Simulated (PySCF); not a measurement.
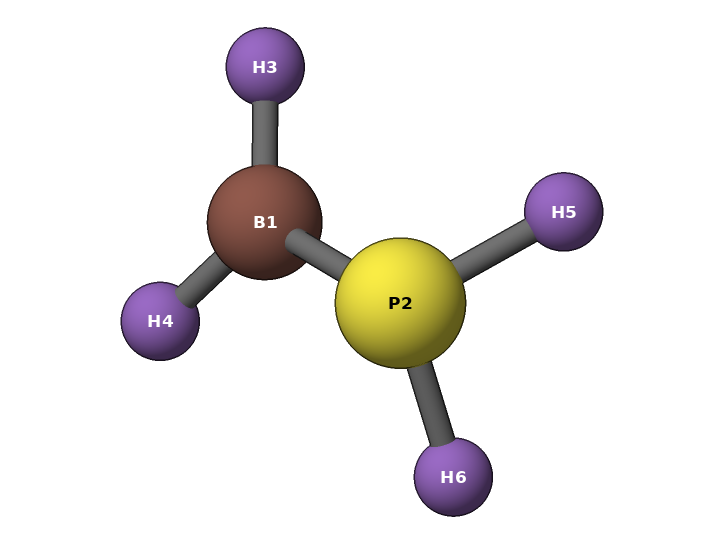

The geometry was computed by an optimisation with PBE0-D3(BJ)/def2-SVP. No frequency run is at hand to confirm it as a minimum. Method: GIAO B97-D/pcSseg-2 NMR shielding, non-relativistic, gas phase (PySCF 2.14.0). Principal shieldings σ11 ≤ σ22 ≤ σ33, span Ω = σ33 − σ11, skew κ = 3(σiso − σ22)/Ω.

Give the shielding tensors of the B atoms.

| atom | σ11 | σ22 | σ33 | σiso | Ω | κ |
| --- | --- | --- | --- | --- | --- | --- |
| B1 | −88.1 | −5.3 | 138.0 | 14.9 | 226.1 | 0.27 |

Shieldings and span in ppm.

The B97-D/pcSseg-2 NMR shielding run behind this (6 atoms in its input) took 4.5 s on one thread of Arm Neoverse V2, with a peak memory of 0.54 GiB. The host was shared, so the time is rough.
